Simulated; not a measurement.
# Mg2Cu: one candidate structure

Where does Mg2Cu go from the start given, beta-cristobalite type (Fd-3m, No. 227)?

Method: DFT PBE, scalar-relativistic, plane waves, PAW.

### Step 1. The structure to begin with

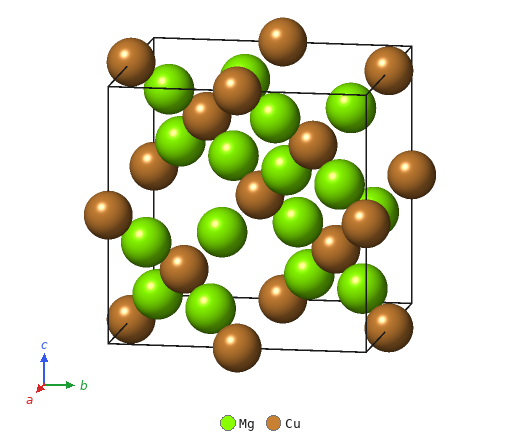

The starting structure, seen slightly off an axis (magnesium green, copper orange). The cell drawn here is the conventional one.

Structure file:

```xyz
6
Lattice="0.0000 4.0029 4.0029 4.0029 0.0000 4.0029 4.0029 4.0029 0.0000" Properties=species:S:1:pos:R:3 pbc="T T T"
Mg    5.0036    5.0036    5.0036
Mg    5.0036    3.0021    3.0021
Mg    3.0021    3.0021    5.0036
Mg    3.0021    5.0036    3.0021
Cu    4.0029    4.0029    4.0029
Cu    6.0043    6.0043    6.0043
```

### Step 2. Probe: one point at the start

Input file input.yaml:

```yaml
crystal:
  lattice:
    - [0.0, 4.0028644421, 4.0028644421]
    - [4.0028644421, 0.0, 4.0028644421]
    - [4.0028644421, 4.0028644421, 0.0]
  atoms:
    - { symbol: Mg, position: [0.625, 0.625, 0.625] }
    - { symbol: Mg, position: [0.125, 0.625, 0.625] }
    - { symbol: Mg, position: [0.625, 0.625, 0.125] }
    - { symbol: Mg, position: [0.625, 0.125, 0.625] }
    - { symbol: Cu, position: [0.5, 0.5, 0.5] }
    - { symbol: Cu, position: [0.75, 0.75, 0.75] }
basis:
  ecutwfc: 420
kpoints:
  mp_grid: { grid: [4, 4, 4] }
hamiltonian:
  xc: pbe
scf:
  occupations: { method: gaussian, width: 0.1 }
  lower_state_search: "off"
output:
  forces: true
  stress: true
  eigenvalues: true
```

On the command line:

```bash
$ dft run input.yaml --threads 1 --pin off --max-ram 2560MiB --backend cpu --events-out ev --progress --plain --runs-dir out
```

Log (excerpt; [...] marks lines left out):

```text
[...]
SCF converged after 7 iterations
Free energy (F): -20915.579860 eV
[...]
E sigma→0 (E₀):  -20915.576265 eV
Entropy (-TS):   -0.007189 eV (-1.198 meV/atom)
Fermi energy:    6.197725 eV
[...]
--- Forces (eV/Å), atoms counted from 1 ---
  atom   1  Mg     0.00000000     0.00000000     0.00000000
  atom   2  Mg     0.00000000     0.00000000    -0.00000000
  atom   3  Mg     0.00000000    -0.00000000    -0.00000000
  atom   4  Mg     0.00000000    -0.00000000     0.00000000
  atom   5  Cu     0.00000000    -0.00000000    -0.00000000
  atom   6  Cu     0.00000000     0.00000000    -0.00000000
[...]
--- Stress (GPa, compression-positive) ---
       76.331054       0.000000      -0.000000
        0.000000      76.331054      -0.000000
        0.000000       0.000000      76.331054
  P = ⅓ Tr σ = 76.3311 GPa (763.311 kbar)
--- Band table (eV; the first three rows and the last of 8) ---
[...]
```

Run time: 3.5 s. Hardware: 1 thread of Intel Xeon Platinum 8375C at 2.90GHz (Ice Lake), shared host; peak memory 0.43 GiB.

Read-out: pressure 76.3 GPa, largest force 0.00 eV/Å, gap on this mesh none (metal). With stress or forces this large, a rough relaxation on a coarse mesh goes ahead of the careful one.

(Continued in part 2 of 4.)
